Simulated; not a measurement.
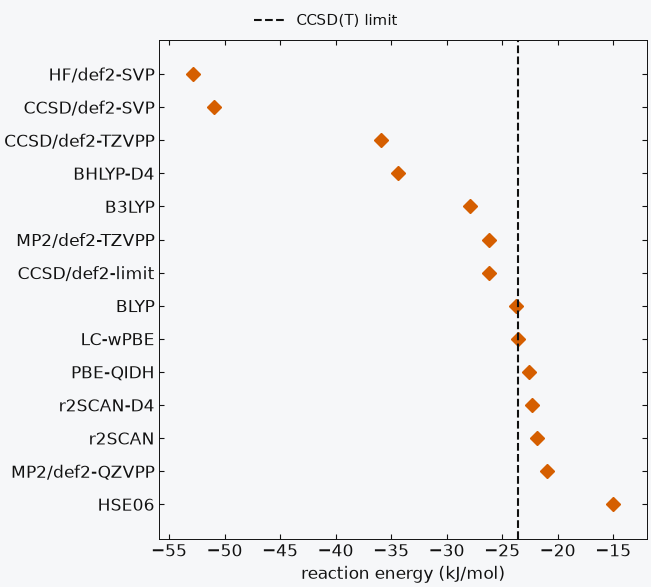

Electronic reaction energy of SiH₃I ([SiH3]I) + ZnNH₃O ([NH2][Zn][OH]) → ZnSiNH₅O ([NH2][Zn][O][SiH3]) + HI (I) (SMILES in brackets) at several levels (functionals in def2-TZVPP unless a basis is named), isolated molecules at PBE0-D4 triple-zeta geometries, minima by their frequencies, no zero-point or thermal terms. The line is frozen-core CCSD(T) at the basis limit (MP2 extrapolated from triple and quadruple zeta, plus CCSD(T) less MP2 in a smaller set). Choice of cores on heavy atoms: Zn/Cu 3s3p. PBE-QIDH holds a correlation term that converges slowly with the basis, so part of the distance to the limit is basis error. No dispersion term is added to B3LYP, BLYP, LC-wPBE, PBE-QIDH, r2SCAN and HSE06. The distance of HF/def2-SVP, CCSD/def2-SVP, CCSD/def2-TZVPP, MP2/def2-TZVPP and MP2/def2-QZVPP to the limit includes basis error. Core potentials past Kr. The limit lies 9.7 kJ/mol from CCSD(T)/def2-TZVPP, so the line itself is uncertain by a part of that.

Question: What do zero-point energy and temperature add?

Answer: Zero-point change −9.7 kJ/mol; at 298.15 K and 1 bar the CCSD(T) limit plus thermal terms gives an enthalpy of reaction of −30.6 and a free energy of −35.1 kJ/mol (harmonic PBE0-D4 modes, ideal gas).

Question: Which level comes closest to the line (CCSD(T) limit), and which misses most?

Answer: Closest LC-wPBE (−23.6 kJ/mol), against −23.6 kJ/mol; farthest HF/def2-SVP (−52.8 kJ/mol).

Caveats: no scalar relativity up to krypton; outer-core shells are correlated without core-valence functions, which makes the correlated values less sure; spin-orbit coupling is left out, and with I it can shift these values; one conformer of each flexible molecule.
